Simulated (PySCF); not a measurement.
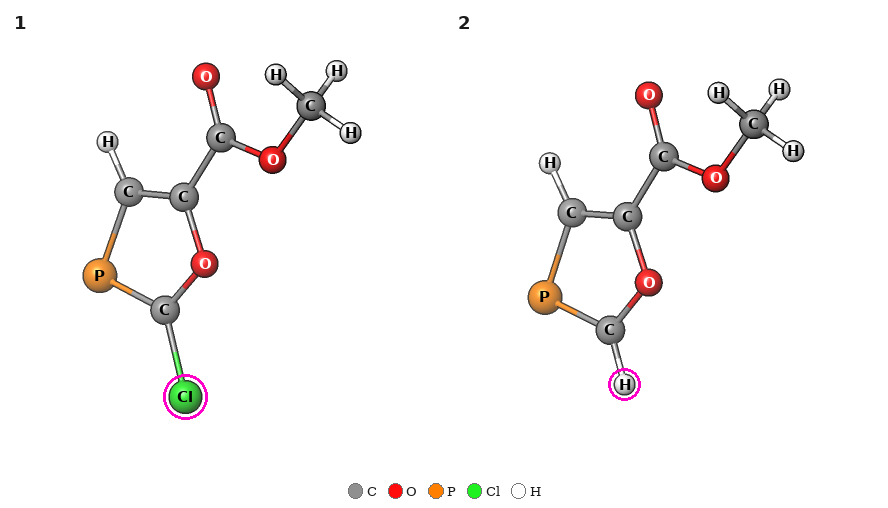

2 molecules with one skeleton, seen from the same side and at one scale; the atom that differs is circled. Charge 0, singlet. Computed geometries: GFN2-xTB optimisations, one conformation each. Properties computed with PySCF 2.14.0.

One atom differs, called X below: Cl in panel 1, H in panel 2. Their formulas are C5H4ClO3P (`COC(=O)c1cpc(Cl)o1`), C5H5O3P (`COC(=O)c1cpco1`).

In which is the Hirshfeld charge of X larger (PBE0/pcSseg-1)?

In panel 2 (X = H).

In which is the GIAO shielding of the C bonded to X higher (PBE0/pcSseg-1)?

In panel 2 (X = H).

Give the values. With GFN2-xTB: length of X–C (Å), angle P–C–X (°). With PBE0/pcSseg-1: dipole moment (D), HOMO energy (Kohn–Sham orbital) (eV), HOMO–LUMO gap (eV), Hirshfeld charge of X (e), GIAO shielding of the C bonded to X (ppm).

```csv
quantity,1 (Cl),2 (H),2 − 1
length of X–C (Å),1.703,1.077,−0.626
angle P–C–X (°),127.7,128.6,+0.9
dipole moment (D),1.37,2.00,+0.63
HOMO energy (Kohn–Sham orbital) (eV),−7.14,−7.30,−0.16
HOMO–LUMO gap (eV),5.30,5.67,+0.37
Hirshfeld charge of X (e),0.00,0.06,+0.06
GIAO shielding of the C bonded to X (ppm),−8.4,−5.5,+2.9
```

The geometry is semi-empirical. Around P such bond lengths and angles can be off by a tenth of an ångström or more and by several degrees, and values that hang on the shape move with them.

Of two timed runs behind this (PBE0/pcSseg-1 NMR shielding; inputs of 14 atoms), the shorter took 31 s of wall time and the longer 81 s, on one thread of AMD EPYC 7B13 (where recorded). Some hosts were shared with other jobs.
